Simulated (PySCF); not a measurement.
## Electronic structure of C4H6N2S in real space

Input file:

```
{"job": {"kind": "uv", "xc": "CAM-B3LYP", "basis": "def2-SVPD", "nstates": 5, "ntriplets": 2}, "charge": 0, "multiplicity": 1}
C      2.531257     0.279128    -0.061744
C      1.144121    -0.099760    -0.036337
N      0.719987    -1.271546     0.189699
N     -0.616253    -1.238863     0.370146
C     -1.197269    -0.147198     0.065931
C     -2.625653     0.153198     0.157619
S      0.007374     1.090586    -0.348017
H      3.129735    -0.658655    -0.372184
H      2.871336     0.614641     1.233006
H      2.822176     1.192498    -0.848871
H     -2.947270     0.716792    -0.742188
H     -2.759504     0.674023     1.176032
H     -3.192572    -0.826195     0.300557
```

Run with:

```sh
OMP_NUM_THREADS=1 python probes_run.py task.json out
```

Geometry: GFN2-xTB, normal-mode sample at 300 K.

Computed with PySCF 2.14.0, CAM-B3LYP/def2-SVPD, SCF density, gas phase.

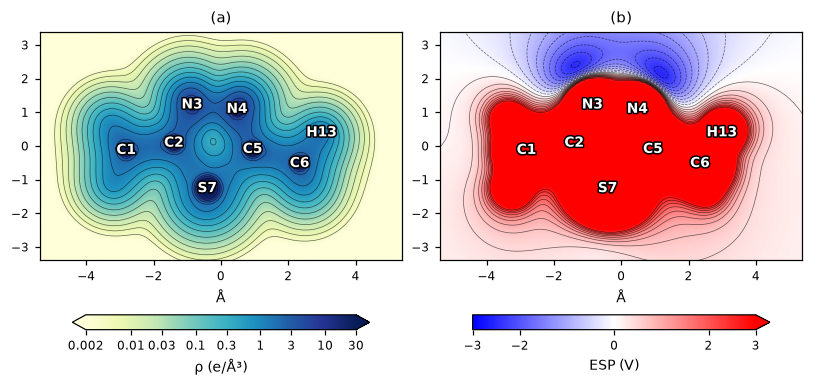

Figure 1. (a) electron density; (b) molecular electrostatic potential on the plane of atoms N4, C5 and S7.

What does the map show?

Answer. Atoms in the plane: C, N, S and H.
C–N (1.27 Å): ρ at the midpoint is about 2.9 e/Å³.
N–N (1.35 Å): ρ at the midpoint is about 2.5 e/Å³.
C–C (1.44 Å): the density is about 2 e/Å³ at the midpoint.
C–S (1.68 Å): ρ is about 1.6 e/Å³ halfway.
C–S (1.78 Å): ρ at the midpoint is about 1.3 e/Å³.
In this plane, outside the dense part of the molecule, the potential is most negative (−2.5 V) near N4.

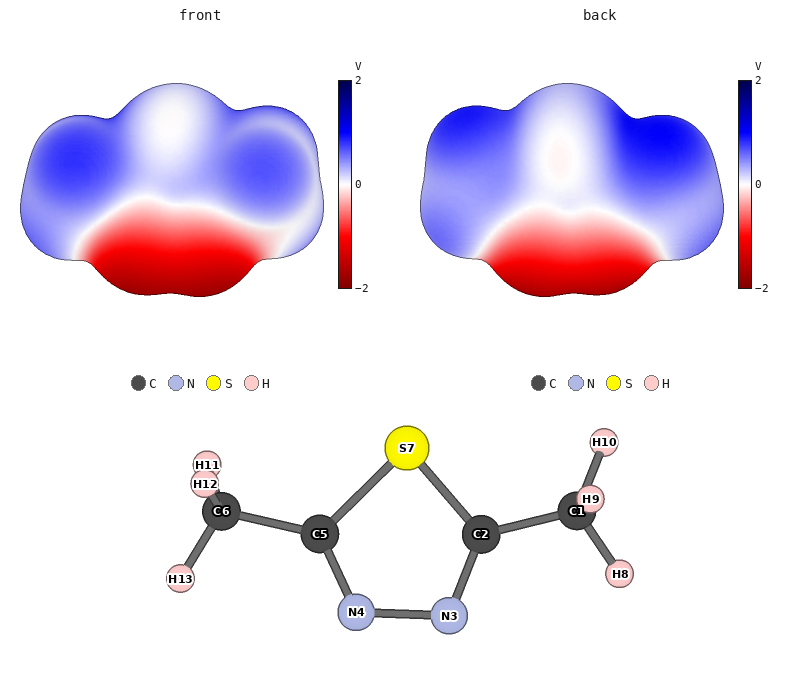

Figure 2. The molecular electrostatic potential painted on the density surface at 0.001 e/bohr³, seen from the front and from behind; the colour scale runs from red (negative) to blue (positive). The bare structure is drawn below in the same view.

Describe the electrostatic potential map.

Answer. The most negative region (about −1.7 V, or −39 kcal/mol for a unit charge) lies over N3 and N4, the most positive (about +1.0 V, or +23 kcal/mol for a unit charge) over S7 and H11.

Time and hardware: the TDDFT CAM-B3LYP/def2-SVPD run behind this (13 atoms in its input) took 33 s (wall time) on one thread of Arm Neoverse V2, with a peak memory of 0.9 GiB. The host was shared with other jobs, which can slow a run.
